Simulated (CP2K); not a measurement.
**GFN1-xTB run of Si3H7O (SMILES [SiH3]O[SiH][SiH3])**

Aim: the vertical electron affinity of Si3H7O at GFN1-xTB, from 2 runs. 

The calculation is run with CP2K 2026.2.

## (1) The system as given

Si3H7O: 11 atoms, total charge 0, spin state doublet. As SMILES, `[SiH3]O[SiH][SiH3]`. Geometry: relaxed at PBE0-D4/def2-TZVP. This is one conformer, not always the lowest.

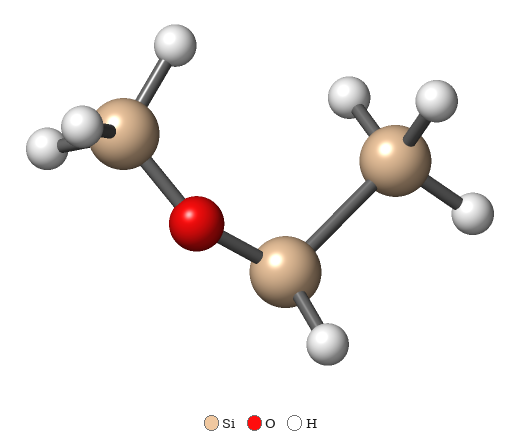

Viewed from a chosen angle; silicon light orange, oxygen red, hydrogen white.

## (2) A single-point energy at GFN1-xTB

File calc.inp:

```
&FORCE_EVAL
 METHOD Quickstep
 &DFT
  CHARGE 0
  MULTIPLICITY 2
  UKS T
  &QS
   METHOD XTB
   EPS_DEFAULT 1.0E-10
   &XTB
    GFN_TYPE 1
    CHECK_ATOMIC_CHARGES F
   &END XTB
  &END QS
  ! isolated system
  &POISSON
   PERIODIC NONE
   POISSON_SOLVER ANALYTIC
  &END POISSON
  &SCF
   SCF_GUESS ATOMIC
   EPS_SCF 1.0E-06
   MAX_SCF 80
   &DIAGONALIZATION
    ALGORITHM STANDARD
   &END DIAGONALIZATION
   &MIXING
    METHOD BROYDEN_MIXING
    ALPHA 0.2
    NBUFFER 8
   &END MIXING
  &END SCF
  &PRINT
   &MOMENTS
    PERIODIC F
    REFERENCE COM
    MAX_MOMENT 1
   &END MOMENTS
   &MO ON
    ENERGIES T
    OCCUPATION_NUMBERS T
    NDIGITS 6
    &EACH
     QS_SCF 0
    &END EACH
    ADD_LAST NUMERIC
   &END MO
   &HIRSHFELD OFF
   &END HIRSHFELD
  &END PRINT
 &END DFT
 &SUBSYS
  &CELL
   ABC [angstrom] 15.5 14.4 13
   PERIODIC NONE
  &END CELL
  &COORD
   Si    -1.775300     1.202300    -0.080500
   O     -1.278100    -0.262900     0.461000
   Si    -0.175700    -1.460900     0.238300
   Si     1.969300    -0.652400    -0.238900
   H     -2.571100     1.041400    -1.323800
   H     -2.610300     1.825900     0.973100
   H     -0.596100     2.063000    -0.363900
   H     -0.221900    -2.326600     1.453100
   H      2.517500     0.255000     0.809200
   H      2.867700    -1.830200    -0.378500
   H      1.939600     0.088200    -1.528600
  &END COORD
  &TOPOLOGY
   &CENTER_COORDINATES
   &END CENTER_COORDINATES
  &END TOPOLOGY
 &END SUBSYS
&END FORCE_EVAL

&GLOBAL
 PROJECT calc
 RUN_TYPE ENERGY
 PRINT_LEVEL MEDIUM
&END GLOBAL
```

Started as:

```bash
$ OMP_NUM_THREADS=1 cp2k.psmp -i calc.inp > calc.out 2>&1
```

What it wrote:

```text
CP2K| version string:                                       CP2K version 2026.2
[...]
 GLOBAL| Method name                                                        CP2K
[...]
 GLOBAL| Run type                                                         ENERGY
[...]
                             - Atoms:                                         11
[...]
                             - Spherical basis functions:                     45
[...]
 Number of electrons:                                                         13
[...]
     1 NoMix/Diag. 0.20E+00    0.0     0.42355896       -13.9856902725 -1.40E+01
[...]
    46 Broy./Diag. 0.20E+00    0.0     0.00000029       -14.1153188770 -5.17E-07
  *** SCF run converged in    46 steps ***
[...]
 TB_DIPOLE| Moment [Debye]         -0.20859840      -0.29303707      -0.61032475
 TB_DIPOLE| Derivative [a.u.]       0.00000000       0.00000000       0.00000000
[...]
 ENERGY| Total FORCE_EVAL ( QS ) energy [hartree]            -14.115318877011811
[...]
```

Run time: 1.1 s. Hardware: 1 thread of Intel Xeon 6975P-C (Granite Rapids), shared host; peak memory 0.19 GiB.

## (3) The singlet anion at the same level

File mol.inp:

```
&GLOBAL
 PROJECT mol
 RUN_TYPE ENERGY
 PRINT_LEVEL MEDIUM
&END

&FORCE_EVAL
 METHOD QUICKSTEP
 &DFT
  CHARGE -1
  MULTIPLICITY 1
  &QS
   METHOD XTB
   EPS_DEFAULT 1.0E-10
   &XTB
    GFN_TYPE 1
    CHECK_ATOMIC_CHARGES F
   &END
  &END
  &POISSON
   PERIODIC NONE
   POISSON_SOLVER ANALYTIC
  &END
  &SCF
   SCF_GUESS ATOMIC
   EPS_SCF 1.0E-06
   MAX_SCF 50
   &OT ON
    MINIMIZER DIIS
    PRECONDITIONER FULL_ALL
   &END
   &OUTER_SCF
    EPS_SCF 1.0E-06
    MAX_SCF 10
   &END
  &END
  &PRINT
   &MOMENTS
    PERIODIC F
    REFERENCE COM
    MAX_MOMENT 1
   &END
   &MO_CUBES
    NLUMO 3
    NHOMO -1
    WRITE_CUBE F
   &END
   &HIRSHFELD OFF
   &END
  &END
 &END
 &SUBSYS
  &CELL
   ABC [angstrom] 15.5 14.4 13
   PERIODIC NONE
  &END
  &COORD
   Si    -1.775300     1.202300    -0.080500
   O     -1.278100    -0.262900     0.461000
   Si    -0.175700    -1.460900     0.238300
   Si     1.969300    -0.652400    -0.238900
   H     -2.571100     1.041400    -1.323800
   H     -2.610300     1.825900     0.973100
   H     -0.596100     2.063000    -0.363900
   H     -0.221900    -2.326600     1.453100
   H      2.517500     0.255000     0.809200
   H      2.867700    -1.830200    -0.378500
   H      1.939600     0.088200    -1.528600
  &END
  &TOPOLOGY
   &CENTER_COORDINATES
   &END
  &END
 &END
&END
```

Started as:

```bash
$ OMP_NUM_THREADS=1 cp2k.psmp -i mol.inp -o mol.out
```

What it wrote:

```text
CP2K| version string:                                       CP2K version 2026.2
[...]
 GLOBAL| Method name                                                        CP2K
[...]
 GLOBAL| Run type                                                         ENERGY
[...]
                             - Atoms:                                         11
[...]
                             - Spherical basis functions:                     45
[...]
 Number of electrons:                                                         26
[...]
     1 OT DIIS     0.15E+00    0.0     0.09690734       -14.2008811574 -1.42E+01
[...]
    21 OT DIIS     0.15E+00    0.0     0.00000091       -14.3460361076 -5.37E-11
  *** SCF run converged in    21 steps ***
[...]
 TB_DIPOLE| Moment [Debye]         -1.91497206       3.12731521      -0.72942501
 TB_DIPOLE| Derivative [a.u.]       0.00000000       0.00000000       0.00000000
[...]
 ENERGY| Total FORCE_EVAL ( QS ) energy [hartree]            -14.346036107615202
[...]
```

It took 1.1 s on 1 thread of Intel Xeon 6975P-C (Granite Rapids), shared host; peak memory 0.2 GiB.

## (4) Summary of results

Level: GFN1-xTB.

| quantity | value |
| --- | --- |
| doublet Si3H7O: total energy | -14.11532 Eh |
| doublet Si3H7O: dipole moment (from atomic charges alone) | 0.71 D |
| doublet Si3H7O: HOMO energy (highest over α and β) | -8.57 eV |
| doublet Si3H7O: dispersion energy | -10.96 kJ/mol |
| singlet anion: total energy | -14.34604 Eh |
| singlet anion: HOMO energy | -4.53 eV |
| singlet anion: dispersion energy | -10.96 kJ/mol |
| vertical electron affinity (to the singlet anion) | 6.278 eV |

At fixed nuclei the extra electron is bound by 6.28 eV (145 kcal/mol). A minimal valence basis can't be trusted even for the sign of an electron affinity. xTB total energies overstate such differences by several eV unless an empirical shift is taken off; none is applied here. Mulliken charges (doublet Si3H7O) run from -0.37 on O2 to +0.39 on Si1. Mulliken charges (singlet anion) run from -0.44 on Si3 to +0.32 on Si1.
